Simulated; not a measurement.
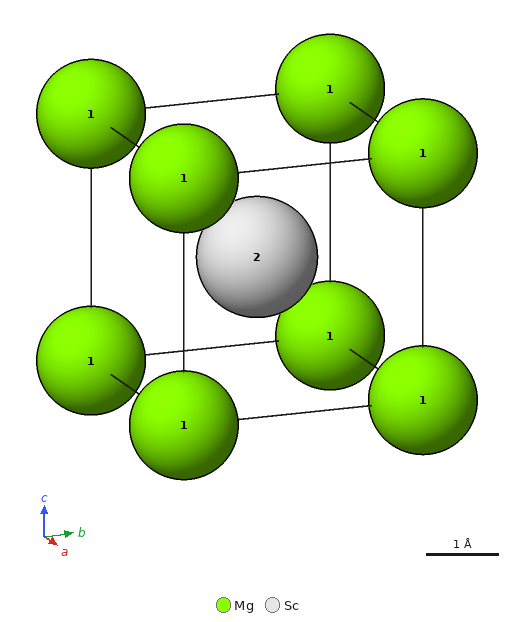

Figure 1. The input geometry (spheres-only view of the cell of the calculation, seen slightly off an axis; atoms are numbered from 1 in the order of the input). An atom can appear more than once, as a periodic image.

## Run report: MgSc, single-point calculation

The run: single-point calculation of MgSc (2 atoms in the cell). Method and program: DFT, r2SCAN, PAW with the program's default frozen-core files, scalar-relativistic, no spin polarisation.

It belongs to a series of runs on one base structure; here: PAW files. Figures and captions count atoms from 1; the log counts them from 0 in places.

### The input
```yaml
crystal:
  lattice:
    - [3.5984876219, 0.0, 0.0]
    - [0.0, 3.5984876219, 0.0]
    - [0.0, 0.0, 3.5984876219]
  atoms:
    - { symbol: Mg, position: [0.0, 0.0, 0.0] }
    - { symbol: Sc, position: [0.5, 0.5, 0.5] }
kpoints:
  mp_grid: { grid: [12, 12, 12] }
scf:
  occupations: { method: fermi_dirac, width: 0.05 }
hamiltonian:
  xc: r2scan
  pseudopotentials: { kind: paw }
output:
  forces: true
  stress: true
  eigenvalues: true
  populations: true
```

Machine: 1 thread of Arm Neoverse V1, 112 GiB of memory available, shared host.

Launched with:
```bash
dft run input.yaml --threads 1 --pin off --max-ram 2048MiB --backend cpu --events-out ev --progress --plain --runs-dir out
```

### What the program printed
```
Engine: dft, aarch64-unknown-linux-gnu
Pseudopotentials: kind: paw
Pseudopotential: Mg, paw, valence charge 10, recommended cutoff 500 eV (meta_gga), Mg.paw
Pseudopotential: Sc, paw, valence charge 11, recommended cutoff 500 eV (meta_gga), Sc.paw
Functional definition: r2SCAN
  parameter k0 = 0.174
  parameter k1 = 0.065
  parameter a1 = 4.9479
  exchange = r2scan_x(k0 = k0, k1 = k1, a1 = a1)
  correlation = r2scan_c
Crystal: 2 atoms, lattice volume = 46.597 Å³
Basis set: ecut = 500 eV, 1213 PW (Γ), exchange–correlation on 108×108×108 points (64 copies of the dense FFT grid, shifted against one another)
Bands: 15, of which v1, the nominal top of the filled ones, is band 11 counted from 1 (10 counted from 0)
Symmetry: 48 space group operations
Space group: Pm-3m (ITA 221), of the structure as read, at distance tolerance 3.6e-5 Å
k-points: 84 of 1728
Non-local potential: Mg, projectors of the file, l = 0: 3, l = 1: 2, l = 2: 1
Non-local potential: Sc, projectors of the file, l = 0: 3, l = 1: 2, l = 2: 3, l = 3: 1
PAW form: soft (Blöchl's): semilocal exchange-correlation on the pseudo side does not see the compensation charge
PAW frozen core: Mg, regenerated for the run's functional (the file was generated under x = pbe(κ = 0.804, μ = 0.2195149727645171), c = pbe(β = 0.06672455060314922))
PAW frozen core: Sc, regenerated for the run's functional (the file was generated under x = pbe(κ = 0.804, μ = 0.2195149727645171), c = pbe(β = 0.06672455060314922))
PAW one-centre angular grid: Mg, 302 points (default); XC on 224 Gauss nodes
PAW one-centre angular grid: Sc, 590 points (default); XC on 160 Gauss nodes
Initial density: superposition of atomic densities (neutral atoms: chi_scale 0, normalization atom), corrected by the library's trained network
Initial wavefunctions: pseudopotential atomic-orbital guess
Functional: x = r2scan, c = r2scan; τ floored in thin density (d = 2e-4 eV/Å³)
SCF iter   1: F=—  HF=-4067.103800 eV  |F-HF|=—  |Δ(HF+E_count)|=         —  Δρ=1.25e-2  dr2=9.33e-2  dr2_τ=2.27e-3  ethr=1.77e-3  ⟨swp⟩=5.2  Hψ=5623  notcnv=0
preconditioner: auto → none  [metal: Δε(μ)=0.003 eV  Ē_g=4.122 eV  σ=0.050 eV  W_gap=0.02  n_scr=6 (ndim 8)  ℏωp=12.2 eV  f_vac=0.000  D(μ)=2.20/eV (n_scr^D=18)  sad-step TF]
SCF iter   2: F=—  HF=-4067.104210 eV  |F-HF|=—  |Δ(HF+E_count)|=   4.10e-4  Δρ=4.36e-3  dr2=1.31e-2  dr2_τ=6.07e-4  ethr=4.44e-4  ⟨swp⟩=2.4  Hψ=2796  notcnv=0
SCF iter   3: F=—  HF=-4067.102144 eV  |F-HF|=—  |Δ(HF+E_count)|=   2.07e-3  Δρ=1.30e-3  dr2=6.00e-4  dr2_τ=9.11e-5  ethr=6.23e-5  ⟨swp⟩=2.7  Hψ=2331  notcnv=0
SCF iter   4: F=—  HF=-4067.102352 eV  |F-HF|=—  |Δ(HF+E_count)|=   2.08e-4  Δρ=3.21e-4  dr2=4.05e-5  dr2_τ=1.96e-6  ethr=2.86e-6  ⟨swp⟩=2.0  Hψ=2096  notcnv=0
SCF iter   5: F=—  HF=-4067.102378 eV  |F-HF|=—  |Δ(HF+E_count)|=   2.62e-5  Δρ=8.21e-5  dr2=1.40e-6  dr2_τ=2.45e-7  ethr=1.93e-7  ⟨swp⟩=2.3  Hψ=1861  notcnv=0
SCF iter   6: F=-4067.102379 eV  HF=-4067.102379 eV  |F-HF|=4.56e-9  |Δ(HF+E_count)|=   1.09e-6  Δρ=9.21e-6  dr2=2.17e-8  dr2_τ=2.31e-9  ethr=4.76e-10  ⟨swp⟩=5.9  Hψ=5982  notcnv=0
SCF 1 converged in 6 iterations: F = -4067.102379 eV  dr2 = 2.17e-8
  greatest PAW one-centre occupation: 1.000 electrons in one spin orbital (limit 2), on the Mg atom at site 0 (counted from 0), in its partial waves of l = 0
```

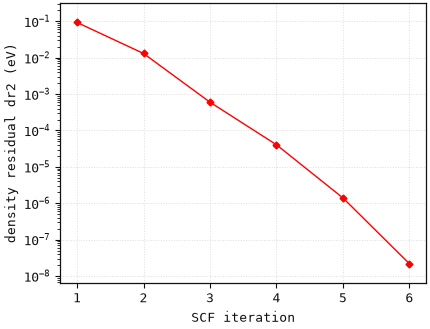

Figure 2. Convergence of the self-consistent field: density residual dr2 against the SCF iteration. The residual falls at every step.

```
SCF converged after 6 iterations
Free energy (F): -4067.102379 eV
Harris-Foulkes:  -4067.102379 eV  (|F-HF|=4.56e-9)
Internal energy: -4067.083425 eV  (E = F + TS)
E sigma→0 (E₀):  -4067.092902 eV
Entropy (-TS):   -0.018954 eV (-9.477 meV/atom)
Fermi energy:    7.575257 eV
--- Per-component energies (eV) ---
  E_band       = -546.345490
  E_kinetic    = 334.005429
  E_local      = -2442.880469  (includes V_loc(G=0)·N_el)
  E_nonlocal   = 177.435710
  E_hartree    = 858.168896
  E_xc         = -126.409900
  E_vxc        = -179.592306  (∫ρ·V_xc dr)
  E_paw        = -1259.565295  (= ΣΔE_a)
  E_vpaw       = -163.435189  (= ΣTr[D̂ρ^β])
  E_aug_tail   = 0.000003  (compensation charges beyond the density's cutoff)
  E_vtau       = 11.784333  (kinetic-family band-sum trace: ∫τ·v_τ [+ j·A + Jᵃ·Aᵃ] dr)
  E_ewald      = -1607.573100
  E_core_change = -0.264700  (= ΣΔE_core)
  E_smearing   = -0.018954  (= −TS)
  E_closure    = -0.000000  (closes the sum)
  Σ components = -4067.102379   (vs F -4067.102379, Δ=0.00e0)
--- Forces (eV/Å), atoms counted from 1 ---
  atom   1  Mg    -0.00000000    -0.00000000    -0.00000000
  atom   2  Sc     0.00000000    -0.00000000     0.00000000
  max |Σ_I F_I| component: 5.86e-29 eV/Å
--- Stress (GPa, compression-positive) ---
       -0.013022       0.000000       0.000000
        0.000000      -0.013022       0.000000
        0.000000       0.000000      -0.013022
  P = ⅓ Tr σ = -0.0130 GPa (-0.130 kbar)
--- Band table (eV; the first three rows and the last of 84) ---
  k-point 0: bands = ["-70.3124", "-44.4546", "-35.4111", "-35.4111", "-35.4111", "-22.0362", "-22.0362", "-22.0362", "1.2206", "7.4947", "7.4947", "10.1722", "10.1722", "10.1722", "13.0148"]
  k-point 1: bands = ["-70.3124", "-44.4542", "-35.4114", "-35.4110", "-35.4110", "-22.0420", "-22.0357", "-22.0357", "1.3138", "7.4554", "7.5328", "10.0541", "10.0541", "10.1811", "12.5488"]
  k-point 2: bands = ["-70.3123", "-44.4531", "-35.4122", "-35.4109", "-35.4109", "-22.0580", "-22.0344", "-22.0344", "1.5902", "7.2782", "7.6407", "9.7810", "9.7810", "10.2056", "11.7460"]
  k-point 83: bands = ["-70.3119", "-44.4369", "-35.4149", "-35.4149", "-35.4149", "-22.1023", "-22.1023", "-22.1023", "6.5734", "6.5734", "6.5734", "10.5567", "10.5567", "10.5567", "10.9077"]
--- Löwdin populations: 2 sites ---
  site symbol       q [e]
     0     Mg      9.1238
     1     Sc     11.1789
  spilling = 0.033202 (of n_electrons = 21.000000)
```

### File populations.tsv
```
# site	symbol	l	j	q
# orbitals = lowdin
# n_electrons = 21.000000
# spilling = 0.033202
0	Mg	0_2S	-	1.995133
0	Mg	0_3S	-	1.128953
0	Mg	1_2P	-	5.999764
1	Sc	0_3S	-	1.984302
1	Sc	0_4S	-	1.108645
1	Sc	1_3P	-	5.996799
1	Sc	2_3D	-	2.089173
```

### Summary

- outcome: converged
- space group (tolerance 0.01 Å): Pm-3m (221)
- electrons treated: 21
- free energy: −4067.1024 eV
- Fermi energy: 7.575 eV
- pressure: −0.01 GPa
- largest force (length of the vector): under 0.001 eV/Å
- wall time: 9.9 s
- peak memory: 0.42 GiB
